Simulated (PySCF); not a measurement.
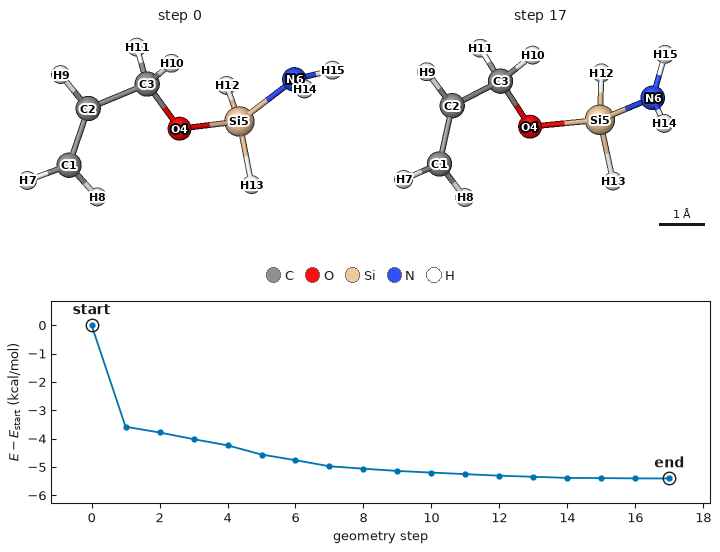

First and last geometry of a relaxation of C$_{3}$H$_{9}$NOSi, with the history of the run. The picture is a ball-and-stick view, seen at a tilt.

The start comes from GFN2-xTB. Its atoms were then displaced at random by about 0.01 Å.

Method: PBE0-D3(BJ)/def2-SVP geometry optimisation, gas phase (PySCF). 

### Read the history and describe the run.

It converged. H15 moves most after the best rigid fit: 1.11 Å. Largest moves by element: H 1.11 Å, O 0.52 Å, N 0.48 Å, C 0.40 Å, Si 0.12 Å. Some distances before and after: Si5–H13 1.448 → 1.485 Å, C3–O4 1.362 → 1.397 Å, C1–H8 1.062 → 1.093 Å, C1–H7 1.068 → 1.093 Å. Among the angles between lasting bonds that change: N6–Si5–H13 117.6° → 111.1°, Si5–N6–H15 117.8° → 122.2°, O4–Si5–N6 110.3° → 114.6°. Among other motions, groups turn about C3–O4 by about 35°. The energy falls by 5.40 kcal/mol in 17 geometry steps.

Timing: the PBE0-D3(BJ)/def2-SVP geometry optimisation behind this (15 atoms in its input) took 1.9 min of wall time on one thread of Arm Neoverse V1, with a peak memory of 0.55 GiB. The host was shared with other jobs, which can slow a run.
